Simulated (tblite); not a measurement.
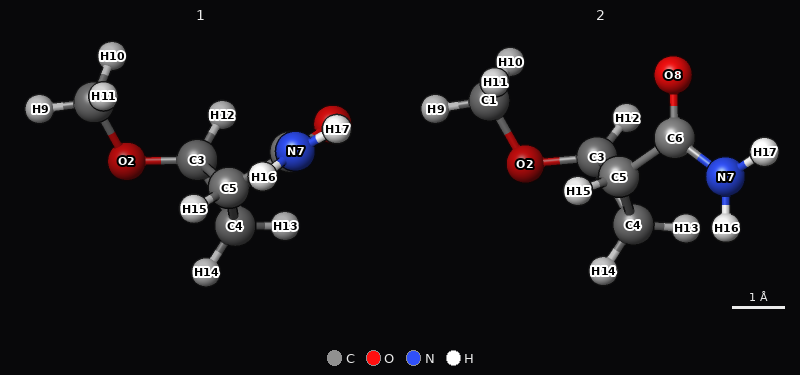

Two geometries of C₅H₉NO₂, drawn at one scale. One is the start of a relaxation, the other its converged end. The picture is a ball-and-stick view, seen at a tilt.

Method: tblite 0.8.0, GFN2-xTB geometry optimisation, gas phase. 

Q: Which one is relaxed?

A: Structure 1 is the relaxed one. H16 moves most after the best rigid fit: 1.92 Å. Largest moves by element: H 1.92 Å, O 1.90 Å, N 0.88 Å, C 0.56 Å. Some distances before and after: O2–C3 1.432 → 1.386 Å, C3–C4 1.511 → 1.483 Å, C1–O2 1.431 → 1.409 Å, C6–O8 1.232 → 1.213 Å. Among the angles between lasting bonds that change: O2–C3–H12 119.4° → 114.8°, O2–C3–C4 114.4° → 118.5°, C6–C5–H15 113.0° → 116.6°. Among other motions, torsion angles change about C5–C6 by about 85°. The energy falls by 0.259 eV in 152 geometry steps.

Run time: the GFN2-xTB geometry optimisation behind this (17 atoms in its input) took 0.9 s on one thread of Arm Neoverse V1, with a peak memory of 0.18 GiB. The host was shared with other jobs.
